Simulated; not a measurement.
Single-point calculation of C3H7InS

- system: C3H7InS
- method: RKS r2SCAN-d3bj/def2-SVPD

The geometry comes from this level: PBE0-D4/def2-TZVP.

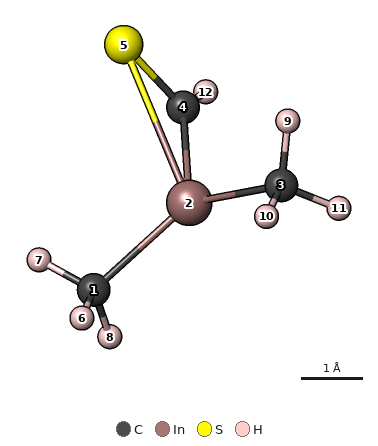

**Figure 1.** The structure as given in the input (ball-and-stick view, seen at a tilt; atoms are numbered from 1 in the order of the input). Sticks mark near contacts.

Input file:
```yaml
crystal:
  periodic: [false, false, false]
  atoms:
    - {symbol: C, position_ang: [-2.121340, -0.022790, 0.261942]}
    - {symbol: In, position_ang: [-0.006594, -0.132041, -0.097788]}
    - {symbol: C, position_ang: [1.605698, -0.840180, 1.132076]}
    - {symbol: C, position_ang: [0.638539, 0.862292, -1.919438]}
    - {symbol: S, position_ang: [0.836786, 2.374550, -1.358266]}
    - {symbol: H, position_ang: [-2.345696, -0.093991, 1.326065]}
    - {symbol: H, position_ang: [-2.500337, 0.923889, -0.124815]}
    - {symbol: H, position_ang: [-2.629245, -0.836842, -0.258786]}
    - {symbol: H, position_ang: [2.447793, -0.152842, 1.043904]}
    - {symbol: H, position_ang: [1.306160, -0.912217, 2.177526]}
    - {symbol: H, position_ang: [1.927627, -1.825906, 0.790815]}
    - {symbol: H, position_ang: [0.840608, 0.656088, -2.973236]}
basis:
  gaussian: {orbitals: def2-SVPD}
hamiltonian: {xc: {name: r2SCAN}, dispersion: d3bj}
outputs: {forces: true}
```

Command:
```bash
dft run in.yaml --threads 4 --pin off --events-out ev --progress --plain --max-ram 10444MiB
```

Log:
```
Error: YAML parse error: error: line 19 column 1: unknown field `outputs`, expected one of crystal, accuracy, basis, kpoints, hamiltonian, magnetization, projection, total_charge, correlation, batch, efield, external_charges, scf, relax, neb, saddle, md, ramp, phonons, dielectric, real_time, elastic, magnetic_configurations, gw, evaluate, workflow, output, checkpoint, execution
  --> <input>:19:1
   |
17 |   gaussian: {orbitals: def2-SVPD}
18 | hamiltonian: {xc: {name: r2SCAN}, dispersion: d3bj}
19 | outputs: {forces: true}
   | ^ unknown field `outputs`, expected one of crystal, accuracy, basis, kpoints, hamiltonian, magnetization, projection, total_charge, correlation, batch, efield, external_charges, scf, relax, neb, saddle, md, ramp, phonons, dielectric, real_time, elastic, magnetic_configurations, gw, evaluate, workflow, output, checkpoint, execution
```

What the run reported:

- outcome: refused by the program
- hardware: 4 threads of Intel Xeon @ 2.50GHz, 15 GiB of memory available, shared host

The input was spoiled on purpose: key. The program refused the input: “YAML parse error: error: line 19 column 1: unknown field `outputs`, expected one of crystal, accuracy, basis, kpoints, hamiltonian, magnetization, projection, total_charge, correlation, batch, efield, external_charges, scf, relax, neb, saddle, md, ramp, phonons, dielectric, real_time, elastic, magnetic_configurations, …”

Cost: the run behind this (12 atoms in its input) lasted 0.05 s of wall time on 4 threads of Intel Xeon Platinum 8259CL. The machine was shared with other jobs. The program was a development build.
